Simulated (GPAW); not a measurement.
# Ta chain with a Cu atom on top of one atom: one junction, four ways to compute it

The conductance of a Ta chain with a Cu atom on top of one atom at zero bias, for electrons of each energy, on one geometry (GPAW), by PBE and DZP basis; PBE and SZP basis; PBE and SZ basis; revPBE and DZP basis. SZ, SZP and DZP are atomic-orbital bases of growing size. The atoms stand where they were built, without relaxation. Spin–orbit coupling is left out. Both spins are treated alike.

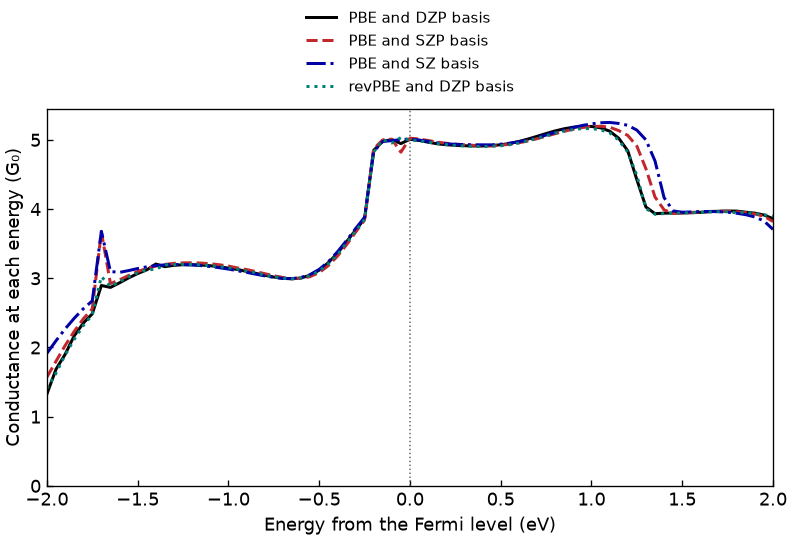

| run | conductance at the Fermi level (G₀ = 2e²/h) |
| --- | --- |
| PBE and DZP basis | 5.01 |
| PBE and SZP basis | 5.02 |
| PBE and SZ basis | 5.01 |
| revPBE and DZP basis | 5.00 |

At the Fermi level the conductances lie within 1 % of each other. The largest difference from the first one anywhere in the window is 0.97 G₀. Peaks and dips narrower than the step between energies can be missed or misdrawn.

Wall times in the study that this comes from, which may hold more runs than are used here (GPAW, transmission, Ta15Cu, 16 atoms, k-mesh 1×1×2, transverse mesh 1×1), all on 1 thread of Arm Neoverse V2, shared host:

| level | basis | wall time |
| --- | --- | --- |
| PBE, LCAO | dzp | 3 min |
| PBE, LCAO | szp(dzp) | 1.9 min |
| PBE, LCAO | sz(dzp) | 84 s |
| revPBE, LCAO | dzp | 3.2 min |
